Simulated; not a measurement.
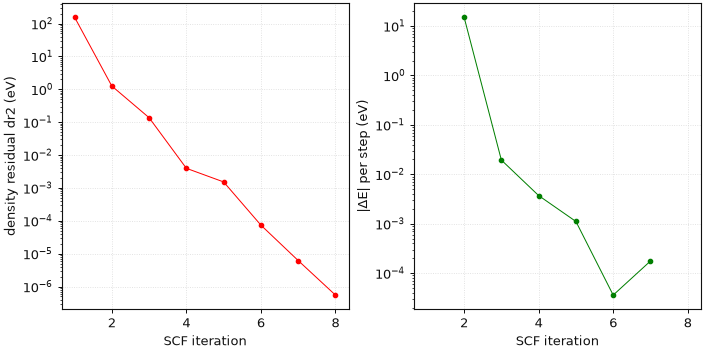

Convergence history. SCF iterations of a calculation: density residual dr2, step-to-step change of the Harris–Foulkes energy. Dy3O2 (Pm-3m, 10 atoms in the cell); DFT PBE, scalar-relativistic, plane waves, PAW; 4f electrons in the core of a trivalent norm-conserving potential; cutoff 630 eV, 6×6×4 k-mesh, Gaussian smearing of 0.2 eV, no spin polarisation. Energy differences below 3 × 10⁻⁶ eV aren't drawn.

It did not finish: the time limit cut it off after 8 iterations. The residual is still falling at the last step (down to 5 × 10⁻⁷). The residual starts near 200 and ends near 5 × 10⁻⁷ eV.

Cost: the PBE single point behind this was stopped at its time limit after 89 s of wall time on one thread of Intel Xeon at 2.5 GHz (Skylake/Cascade Lake). Shared host; development build.
